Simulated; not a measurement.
# I(V) of Re(0001) + 2 layers Ru(0001) / 5.0 Å vacuum / Re(0001), part 2 of 2

Aim: the current through Re(0001) + 2 layers Ru(0001) / 5.0 Å vacuum / Re(0001) against voltage, with the density solved under bias.

unnamed code; plane-wave DFT, PBE, PAW files; density and current solved under bias between two reservoirs (Landauer), atoms on ideal sites; PAW set soft_1 (the session's first sound run).

So far. Step 2 (The bias sweep): The biased cycles converged, and the potential of a lead differs from one period to the next by at most 115 meV, more than the few hundredths of an eV wanted.

## (3) Slope of the curve

This step: plane-wave DFT, PBE, PAW files; density and current solved under bias between two reservoirs (Landauer), differences of the sweep; PAW set soft_1.

dI/dV by differences against bias:

```csv
bias (V),dI/dV by differences (G0 a cell)
-0.750,0.0741
-0.250,0.0446
0.250,0.0783
0.750,0.0550
```

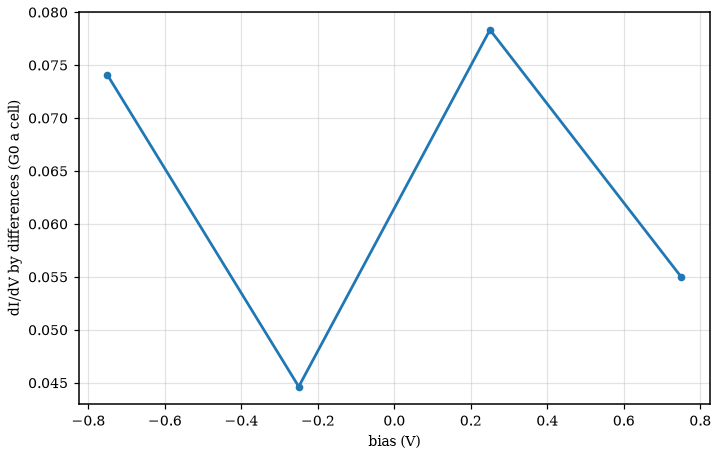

dI/dV by differences, plotted against bias.

Rectification, by row:

```
|V| (V)  I(+V) / |I(-V)|
    0.5            1.755
      1            1.123
```

## (4) The same junction, with changed settings: output.current_voltage.fermi_cutoff = 8

A repeat with a changed input, to see how far the result depends on it.

This step: plane-wave DFT, PBE, PAW files; density and current solved under bias between two reservoirs (Landauer), atoms on ideal sites; changed: output.current_voltage.fermi_cutoff = 8; PAW set soft_1.

Input file input.yaml:

```yaml
crystal:
  lattice:
    - [2.7608, 0.0, 0.0]
    - [-1.3804, 2.3909229348, 0.0]
    - [0.0, 0.0, 67.7812950516]
  atoms:
    - { symbol: Re, position: [0.3333333333, 0.6666666667, 0.1032733292] }
    - { symbol: Re, position: [0.6666666667, 0.3333333333, 0.1361599833] }
    - { symbol: Re, position: [0.3333333333, 0.6666666667, 0.1690466373] }
    - { symbol: Re, position: [0.6666666667, 0.3333333333, 0.2019332913] }
    - { symbol: Re, position: [0.3333333333, 0.6666666667, 0.2348199454] }
    - { symbol: Re, position: [0.6666666667, 0.3333333333, 0.2677065994] }
    - { symbol: Re, position: [0.3333333333, 0.6666666667, 0.3005932534] }
    - { symbol: Re, position: [0.6666666667, 0.3333333333, 0.3334799074] }
    - { symbol: Re, position: [0.3333333333, 0.6666666667, 0.3663665615] }
    - { symbol: Re, position: [0.6666666667, 0.3333333333, 0.3992532155] }
    - { symbol: Re, position: [0.3333333333, 0.6666666667, 0.4321398695] }
    - { symbol: Ru, position: [0.6666666667, 0.3333333333, 0.4637532866] }
    - { symbol: Ru, position: [0.3333333333, 0.6666666667, 0.4940934667] }
    - { symbol: Re, position: [0.3333333333, 0.6666666667, 0.5678601305] }
    - { symbol: Re, position: [0.6666666667, 0.3333333333, 0.6007467845] }
    - { symbol: Re, position: [0.3333333333, 0.6666666667, 0.6336334385] }
    - { symbol: Re, position: [0.6666666667, 0.3333333333, 0.6665200926] }
    - { symbol: Re, position: [0.3333333333, 0.6666666667, 0.6994067466] }
    - { symbol: Re, position: [0.6666666667, 0.3333333333, 0.7322934006] }
    - { symbol: Re, position: [0.3333333333, 0.6666666667, 0.7651800546] }
    - { symbol: Re, position: [0.6666666667, 0.3333333333, 0.7980667087] }
    - { symbol: Re, position: [0.3333333333, 0.6666666667, 0.8309533627] }
    - { symbol: Re, position: [0.6666666667, 0.3333333333, 0.8638400167] }
    - { symbol: Re, position: [0.3333333333, 0.6666666667, 0.8967266708] }
kpoints:
  mp_grid: { grid: [8, 8, 1] }
hamiltonian:
  xc: pbe
  pseudopotentials: { kind: paw, paw: { folder: soft_1 } }
scf:
  occupations: { method: fermi_dirac, width: 0.1 }
  max_iter: 80
output:
  current_voltage:
    leads: [[4, 6], [17, 19]]
    bias: [0.5, -0.5, 1.0, -1.0]
    kmesh: [18, 18]
    de: 0.036
    electrode_ends: [12, 13]
    fermi_cutoff: 8
  write_potential: true
  write_density: true
  volumetric_format: npy
```

On the command line:

```console
$ dft run input.yaml --threads 4 --pin off --max-ram 15360MiB --backend cpu --events-out ev --progress --plain --runs-dir out
```

Numbers of over 12 decimals in the logs are rounded to 6 here.

Log:

```text
[...]
Crystal: 24 atoms, lattice volume = 447.415 Å³
Basis set: ecut = 420 eV, 8717 PW (Γ)
Bands: 218, of which v1, the nominal top of the filled ones, is band 181 counted from 1 (180 counted from 0)
Symmetry: 6 space group operations
[...]
k-points: 10 of 64 (time reversal used)
[...]
SCF iter   1: F=—  HF=-250888.383389 eV  |F-HF|=—  |Δ(HF+E_count)|=         —  Δρ=8.28e-2  dr2=8.42e2  ethr=3.10e-3  ⟨swp⟩=7.5  Hψ=8945  notcnv=0  defer=9
[...]
SCF iter  13: F=-250877.686372 eV  HF=-250877.686372 eV  |F-HF|=6.11e-9  |Δ(HF+E_count)|=   8.12e-9  Δρ=7.74e-7  dr2=9.92e-9  ethr=2.76e-11  ⟨swp⟩=10.1  Hψ=5600  notcnv=0
SCF 1 converged in 13 iterations: F = -250877.686372 eV  dr2 = 9.92e-9
[...]
bias +0 V, iteration  1: dr2 2.54e-1 eV, mean Fermi level 17.8143 eV
bias +0 V, iteration  2: dr2 2.20e-3 eV, mean Fermi level 17.8139 eV
bias +0 V, iteration  3: dr2 1.03e-3 eV, mean Fermi level 17.8148 eV
bias +0 V, iteration  4: dr2 3.63e-5 eV, mean Fermi level 17.8152 eV
bias +0 V, iteration  5: dr2 4.68e-6 eV, mean Fermi level 17.8156 eV
bias +0 V, iteration  6: dr2 2.95e-7 eV, mean Fermi level 17.8157 eV
bias +0 V, iteration  7: dr2 7.91e-8 eV, mean Fermi level 17.8158 eV
bias +0.5 V, iteration  1: dr2 6.59e2 eV, mean Fermi level 17.8097 eV
bias +0.5 V, iteration  2: dr2 1.05e2 eV, mean Fermi level 17.7998 eV
bias +0.5 V, iteration  3: dr2 1.28e0 eV, mean Fermi level 17.8005 eV
bias +0.5 V, iteration  4: dr2 3.37e-2 eV, mean Fermi level 17.8008 eV
bias +0.5 V, iteration  5: dr2 1.57e-3 eV, mean Fermi level 17.8012 eV
bias +0.5 V, iteration  6: dr2 1.80e-4 eV, mean Fermi level 17.8012 eV
bias +0.5 V, iteration  7: dr2 1.30e-5 eV, mean Fermi level 17.8011 eV
bias +0.5 V, iteration  8: dr2 3.90e-6 eV, mean Fermi level 17.8012 eV
bias +0.5 V, iteration  9: dr2 4.13e-7 eV, mean Fermi level 17.8012 eV
bias +0.5 V, iteration 10: dr2 6.91e-8 eV, mean Fermi level 17.8013 eV
bias -0.5 V, iteration  1: dr2 1.18e0 eV, mean Fermi level 17.8328 eV
bias -0.5 V, iteration  2: dr2 1.32e-1 eV, mean Fermi level 17.8330 eV
bias -0.5 V, iteration  3: dr2 3.56e-3 eV, mean Fermi level 17.8333 eV
bias -0.5 V, iteration  4: dr2 1.34e-4 eV, mean Fermi level 17.8332 eV
bias -0.5 V, iteration  5: dr2 9.53e-6 eV, mean Fermi level 17.8331 eV
bias -0.5 V, iteration  6: dr2 1.22e-6 eV, mean Fermi level 17.8331 eV
bias -0.5 V, iteration  7: dr2 5.08e-7 eV, mean Fermi level 17.8331 eV
bias -0.5 V, iteration  8: dr2 4.85e-8 eV, mean Fermi level 17.8331 eV
bias +1 V, iteration  1: dr2 4.05e0 eV, mean Fermi level 17.7935 eV
bias +1 V, iteration  2: dr2 5.23e-1 eV, mean Fermi level 17.7961 eV
bias +1 V, iteration  3: dr2 8.32e-2 eV, mean Fermi level 17.7978 eV
bias +1 V, iteration  4: dr2 4.27e-3 eV, mean Fermi level 17.7985 eV
bias +1 V, iteration  5: dr2 1.16e-4 eV, mean Fermi level 17.7984 eV
bias +1 V, iteration  6: dr2 2.35e-5 eV, mean Fermi level 17.7984 eV
bias +1 V, iteration  7: dr2 4.68e-6 eV, mean Fermi level 17.7984 eV
bias +1 V, iteration  8: dr2 9.49e-7 eV, mean Fermi level 17.7984 eV
bias +1 V, iteration  9: dr2 1.19e-7 eV, mean Fermi level 17.7984 eV
bias +1 V, iteration 10: dr2 1.72e-8 eV, mean Fermi level 17.7984 eV
bias -1 V, iteration  1: dr2 5.25e0 eV, mean Fermi level 17.8465 eV
bias -1 V, iteration  2: dr2 2.60e-1 eV, mean Fermi level 17.8490 eV
bias -1 V, iteration  3: dr2 5.00e-2 eV, mean Fermi level 17.8500 eV
bias -1 V, iteration  4: dr2 2.83e-3 eV, mean Fermi level 17.8502 eV
bias -1 V, iteration  5: dr2 2.84e-4 eV, mean Fermi level 17.8498 eV
bias -1 V, iteration  6: dr2 1.16e-5 eV, mean Fermi level 17.8500 eV
bias -1 V, iteration  7: dr2 1.77e-5 eV, mean Fermi level 17.8500 eV
bias -1 V, iteration  8: dr2 1.24e-6 eV, mean Fermi level 17.8501 eV
bias -1 V, iteration  9: dr2 4.79e-8 eV, mean Fermi level 17.8501 eV
transmission: 182 of 1813 steps passed
transmission: 363 of 1813 steps passed
[...]
transmission: 1813 of 1813 steps passed
[...]
SCF converged after 13 iterations
Free energy (F): -250877.686372 eV
[...]
Internal energy: -250876.928392 eV  (E = F + TS)
E sigma→0 (E₀):  -250877.307382 eV
Entropy (-TS):   -0.757981 eV (-31.583 meV/atom)
Fermi energy:    17.808540 eV
[...]
--- Band table (eV; the first three rows and the last of 10) ---
  k-point 0: bands = [... 177 lower, 16.7358, 16.8696, 16.8799, 16.8799, 16.8800, 16.8800, 17.0160, 17.0160, ... 33 higher]
  k-point 1: bands = [... 177 lower, 16.8631, 16.8725, 16.9354, 16.9979, 17.0256, 17.0296, 17.0763, 17.1377, ... 33 higher]
  k-point 2: bands = [... 177 lower, 17.2070, 17.4141, 17.4444, 17.6426, 17.6921, 17.7315, 17.8118, 17.9884, ... 33 higher]
  k-point 9: bands = [... 177 lower, 17.7283, 17.7580, 17.8772, 17.9615, 18.1371, 18.3408, 18.4844, 18.5821, ... 33 higher]
--- Current–voltage curve ---
[...]
electrodes : end at 33.49 and 38.49 Å
  density    : 320 bands, filled at a thermal energy of 1.000e-1 eV; current at 300 K
[...]
-0.5    -1.7287e-6          -6.9614e-7           -1.7189e-6       2.9184e-8     -0.478          -6.51e-3          107.4   8
[...]
-1    -4.5948e-6          -2.8449e-6           -4.6040e-6       5.3478e-8     -0.957          -1.21e-2          115.4   9
  At 0 V the conductance is 4.9997e-6 S, 7.5743e13 S/m².
```

The job ended after 23 min (4 threads of Arm Neoverse V2, shared host; peak memory 3.5 GiB; 57 min of CPU time).

Numbers from this step:

```yaml
conductance_at_0_v_per_cell: 0.06453 G₀
current_at_1_v: 5.16e-6 A
current_at_minus_1_v: -4.59e-6 A
```

Cell area 6.601 Å². Current through one cell, I against bias:

| bias (V) | current through one cell, I (μA) |
| --- | --- |
| -1.000 | -4.59 |
| -0.500 | -1.73 |
| 0.000 | 0 |
| 0.500 | 3.03 |
| 1.000 | 5.16 |

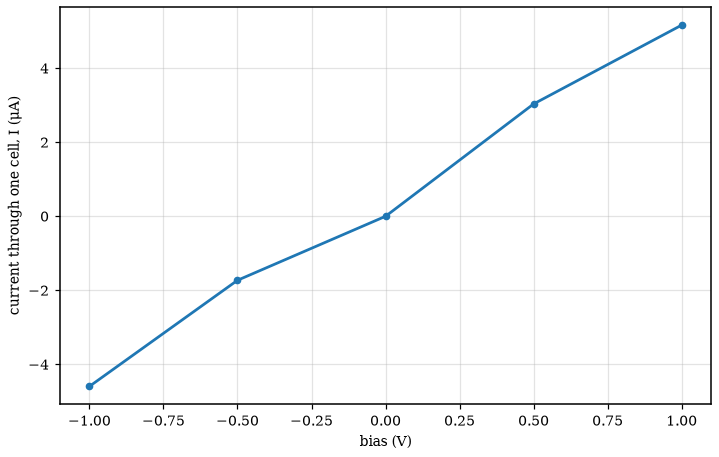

Current through one cell, I, plotted against bias.

Curves for up to five of the biases; the window between the two Fermi levels is ±V/2. The transmission per spin, zone mean by energy, zero at the mean Fermi level; read off at these points:

```csv
energy (eV),0 V,0.5 V,-0.5 V,1 V,-1 V
-0.720,-,-,-,0.0610,0.0468
-0.576,-,-,-,0.0379,0.0906
-0.468,-,0.0770,0.0454,0.0202,0.0379
-0.324,-,0.0770,0.0865,0.0505,0.0545
-0.180,0.0573,0.0769,0.0809,0.115,0.0973
-0.144,0.0872,0.0690,0.0790,0.0982,0.0692
-0.072,0.0682,0.0944,0.0583,0.0874,0.0634
0.000,0.0536,0.0641,0.0361,0.0581,0.0618
0.072,0.0917,0.0906,0.0392,0.0428,0.0603
0.108,0.104,0.0970,0.0354,0.0531,0.0601
0.180,0.0737,0.0810,0.0231,0.0445,0.0687
0.324,-,0.0801,0.0349,0.0722,0.0534
0.468,-,0.0626,0.0480,0.0785,0.0285
0.576,-,-,-,0.0428,0.0390
0.720,-,-,-,0.0683,0.0444
```

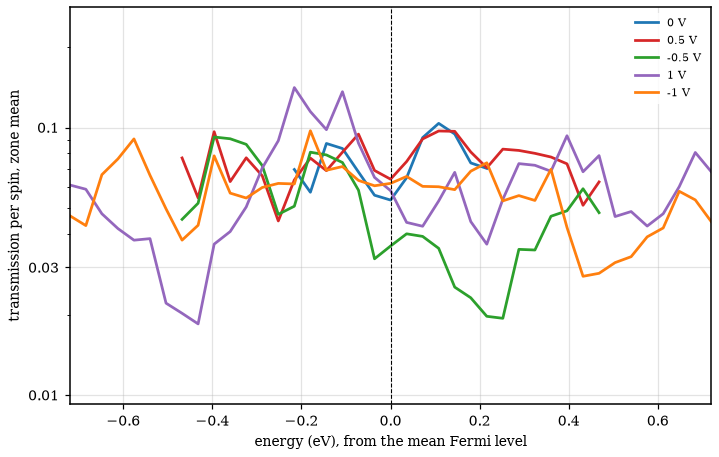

Transmission per spin, zone mean, plotted against energy.

The open channels of the leads at 0 V, zone mean by energy, zero at the Fermi level:

```csv
energy (eV),channels left,channels right
-0.216,1.46,1.49
-0.180,1.41,1.41
-0.144,1.41,1.41
-0.108,1.30,1.28
-0.072,1.34,1.32
-0.036,1.30,1.28
0.000,1.28,1.33
0.036,1.33,1.33
0.072,1.39,1.35
0.108,1.30,1.30
0.144,1.30,1.30
0.180,1.30,1.33
0.216,1.34,1.38
```

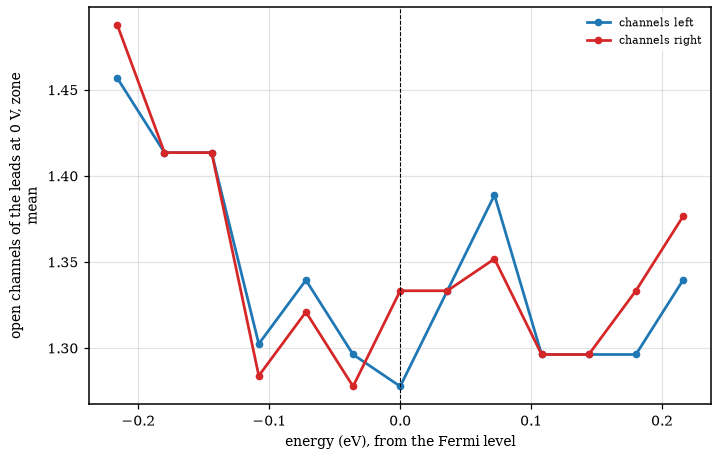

Open channels of the leads at 0 V, zone mean, plotted against energy.

The Hartree potential energy less that at 0 V, planar mean by z:

```
z (Å)  0.5 V (eV)  -0.5 V (eV)  1 V (eV)  -1 V (eV)
    0     -0.0153       0.0158   -0.0215     0.0293
    5       0.218       -0.215     0.448     -0.435
   10       0.235       -0.233     0.482     -0.465
   15       0.232       -0.230     0.476     -0.461
   20       0.224       -0.227     0.464     -0.456
   25       0.215       -0.224     0.443     -0.448
   30       0.180       -0.214     0.365     -0.423
   35      0.0917       -0.178    0.0765     -0.310
   40      -0.205        0.243    -0.453      0.481
   45      -0.237        0.251    -0.476      0.496
   50      -0.255        0.260    -0.502      0.519
   55      -0.263        0.266    -0.515      0.532
   60      -0.264        0.267    -0.516      0.533
   65      -0.150        0.151    -0.291      0.301
```

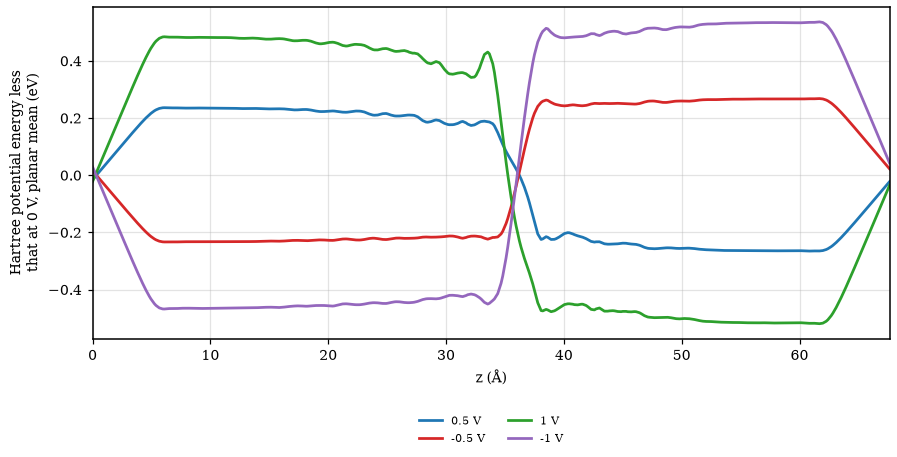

Hartree potential energy less that at 0 V, planar mean against z.

With the changed settings the conductance at 0 V moves by 0.12 % from the earlier run's 7.6e13 S/m².

## (5) Summary of results

| Quantity | Value |
| --- | --- |
| conductance at 0 V | 7.6e13 S/m² |
| current density at -1 V | -6.97e13 A/m² |
| current density at -0.5 V | -2.62e13 A/m² |
| current density at 0.5 V | 4.60e13 A/m² |
| current density at 1 V | 7.83e13 A/m² |
| voltage drop at 1 V | 0.941 V |

**Reading.** The junction passes 7.8e13 A/m² at 1 V and has a conductance of 7.6e13 S/m² at 0 V. With 0.064 G0 per surface cell the junction lies between tunnelling and contact. 94.1 % of the bias falls between the cuts in the two leads at 1 V, the rest at the reservoirs. The leads' potential fails to repeat by up to 115 meV, more than the few hundredths of an eV wanted. On every other k-point the current differs by up to 60 % (at -0.5 V), so these currents give the order of magnitude alone. Spin-orbit coupling is left out, which matters for Re. Ru(0001) is stretched by 2.0 % in plane to fit Re(0001), at its own atomic volume.

[Logs are printed without paths, hosts, clocks, repeated set-up lines and the standing remarks that a program may print on its own settings, such as how far it seeks lower states.]

[Hosts, paths, dates, database ids (printed as entryN), source tags and the programs' standing remarks are cut or masked in the printed files.]
